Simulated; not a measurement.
# States layer by layer in Na/Mo(110)

The density of states of Na/Mo(110), projected onto the atoms of each layer (PBE, 6 × 6 k-points in the plane). Symbols along the top name the layers, the dashed line is the Fermi level. The brightest or darkest 1 % of values share one colour.

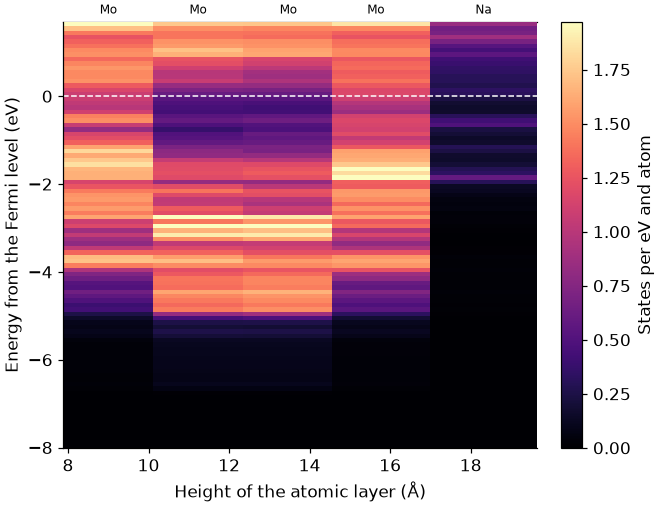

The filled Na states in this window gather around −1.6 eV: 55 % of them lie within 0.75 eV of it. Within 1 eV of the Fermi level the Mo layer at 9.0 Å has the most states, 1.26 per eV and atom, and the Na layer at 18.3 Å (one atom a cell, where full layers have four) the fewest, 0.31. There is one Na atom to 28.1 Å² of surface. Na sits on the upper face alone, in hollows; whether it would rather sit elsewhere isn't told here. The lower face is bare. Only some of the empty bands were computed, so the map stops below the last of them and may lack states near its top.

Run time: 5.3 min on 4 threads of Arm Neoverse V2, shared host (relaxation of atoms and DOS, PBE, NaMo16, 17 atoms, k-mesh 6×6×1, cutoff 420 eV).
